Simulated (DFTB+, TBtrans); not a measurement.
# Thiophenedithiol between two carbon chains: one junction, five ways to compute it

The conductance of thiophenedithiol between two carbon chains at zero bias, for electrons of each energy, on one geometry, by PBE and DZP basis (SIESTA); PBE and SZ basis (SIESTA); DFTB with the mio parameters (DFTB+); GFN1-xTB (DFTB+); GFN2-xTB (DFTB+). SZ, SZP and DZP are atomic-orbital bases of growing size. The atoms stand where they were built, without relaxation. Both spins are treated alike.

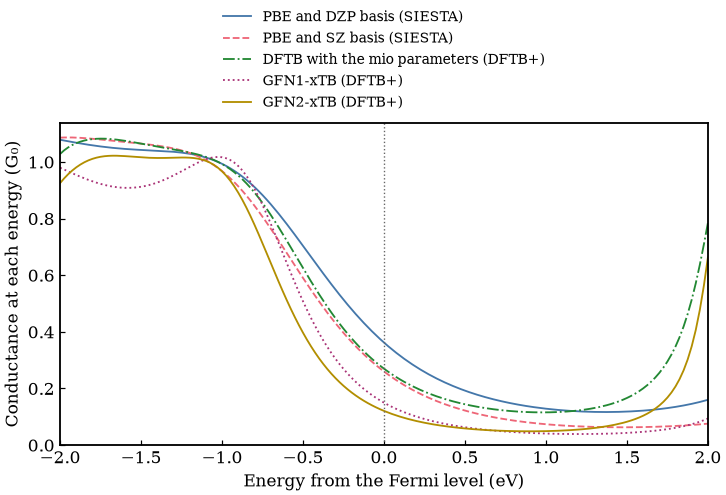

| run | conductance at the Fermi level (G₀ = 2e²/h) |
| --- | --- |
| PBE and DZP basis (SIESTA) | 0.362 |
| PBE and SZ basis (SIESTA) | 0.260 |
| DFTB with the mio parameters (DFTB+) | 0.270 |
| GFN1-xTB (DFTB+) | 0.150 |
| GFN2-xTB (DFTB+) | 0.121 |

At the Fermi level the largest conductance, 0.362 G₀ (PBE and DZP basis (SIESTA)), is 3.0 times the smallest, 0.121 G₀ (GFN2-xTB (DFTB+)). Over the whole window the curves differ from the first one by 0.07, 0.11, 0.13 and 0.16 (root mean square). The largest difference from the first one anywhere in the window is 0.63 G₀.

Wall times in the study that this comes from, which may hold more runs than are used here (H2C20S3, 25 atoms, k-mesh 1×1×2, transverse mesh 1×1), on shared hosts:

| program | run | level | basis | hardware | wall time |
| --- | --- | --- | --- | --- | --- |
| TBtrans | transmission | PBE | DZP | 2 MPI ranks of Intel Xeon 6975P-C (Granite Rapids) | 5.3 s |
| TBtrans | transmission | PBE | SZ | 2 MPI ranks of Intel Xeon 6975P-C (Granite Rapids) | 1.1 s |
| DFTB+ | – | – | – | 2 threads of Intel Xeon 6975P-C (Granite Rapids) | 4.4 s |
| DFTB+ | whole script | GFN1-xTB | – | 2 threads of Intel Xeon 6975P-C (Granite Rapids) | 0.77 s |
| DFTB+ | whole script | GFN2-xTB | – | 2 threads of Intel Xeon 6975P-C (Granite Rapids) | 0.53 s |

Each time is that of one step. Some steps read the files of earlier runs, which need not all be listed here.
